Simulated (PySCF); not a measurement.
## Electronic structure of C3H4NO (doublet) in real space

Input

```
{"job": {"kind": "epr", "basis": "pcH-1"}, "charge": 0, "multiplicity": 2}
N      1.972219     0.726940    -0.160506
C      1.205239    -0.285389    -0.426158
C     -0.134234    -0.394306    -0.145865
C     -1.399987     0.057448     0.366599
O     -1.176458    -1.220922    -0.261892
H      1.487596     1.494383     0.303078
H      1.675283    -1.129203    -0.921203
H     -2.007951     0.746075    -0.208211
H     -1.608145     0.010966     1.428978
```

Launched as:

```sh
OMP_NUM_THREADS=1 python probes_run.py task.json out
```

Geometry: GFN2-xTB.

Level of theory: PySCF, UKS B3LYP, pcH-1 on C H N O, non-relativistic, mean-field spin-orbit, GIAO.

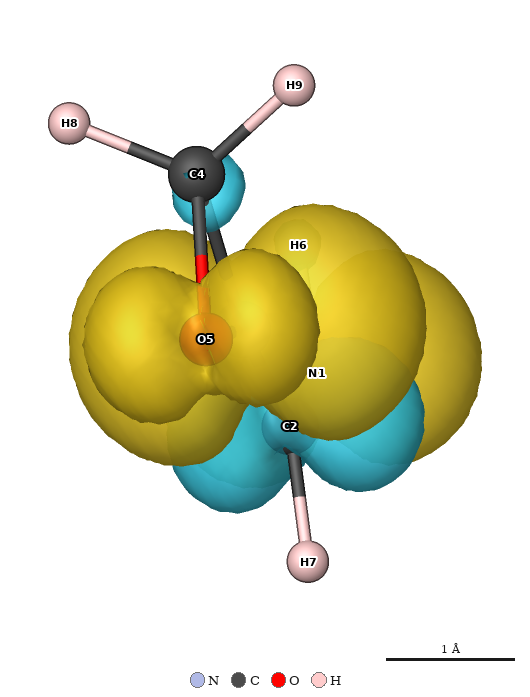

Figure 1. Isosurfaces of the spin density (α minus β) at +0.02 (yellow) and −0.02 e/Å³ (cyan), seen at an oblique angle.

> Which atoms carry the spin?

The unpaired spin (1 electron) lies mostly on N1 (about 0.4), C3 (about 0.4) and O5 (about 0.2), in electrons by Hirshfeld's partition.

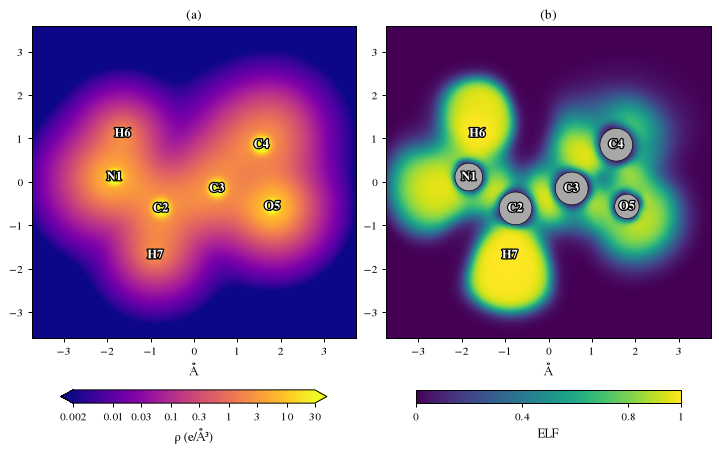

Figure 2. (a) electron density; (b) electron localisation function on the plane of atoms C2, C3 and O5. Grey discs cover the atomic cores in the ELF map.

> Describe what can be read from this map.

Atoms in the plane: N, C, O and H.
C–N (1.30 Å): the density is about 2.6 e/Å³ at the midpoint; the ELF peaks at about 0.90 between the atoms: localised, covalent bonding.
C–O (1.34 Å): ρ is about 2.4 e/Å³ halfway; the ELF peaks at about 0.80 between the atoms (a polar covalent bond).
C–C (1.37 Å): ρ at the midpoint is about 2.1 e/Å³; the ELF peaks at about 0.95 between the atoms (localised, covalent bonding).
N–H (1.02 Å): ρ at the midpoint is about 2.8 e/Å³; the ELF climbs to about 1 towards the hydrogen, as it does in any bond to H; an ordinary covalent bond to hydrogen.
C–C (1.44 Å): the density is about 1.8 e/Å³ at the midpoint; the ELF peaks at about 0.85 between the atoms: localised, covalent bonding.
The ELF also peaks beside O5 and N1, away from the bonds: non-bonding electrons, paired or unpaired.

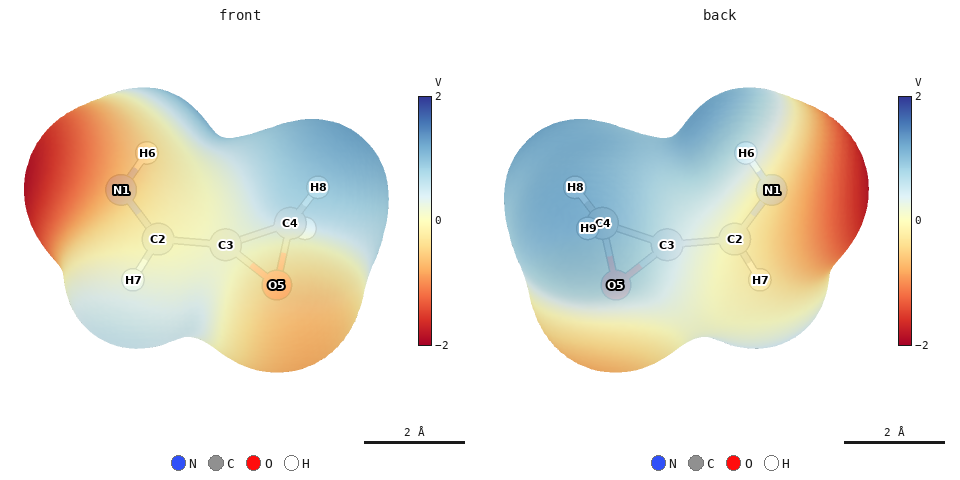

Figure 3. The electrostatic potential painted on the density surface at 0.001 e/bohr³, seen from the front and from behind; the colour scale runs from red (negative) to blue (positive).

> Which sites attract a positive test charge, and which a negative one?

A positive charge is drawn to the negative regions and a negative charge to the positive ones. The most negative region (about −1.8 V) lies over N1, the most positive (about +1.2 V) over H6, H8 and H9. N1 is a likely acceptor of a hydrogen bond.

Cost: the PySCF run behind this (9 atoms in its input) took 13 s (wall time) on one thread of Arm Neoverse V2, with a peak memory of 0.57 GiB. The host was shared with other jobs, which can slow a run.
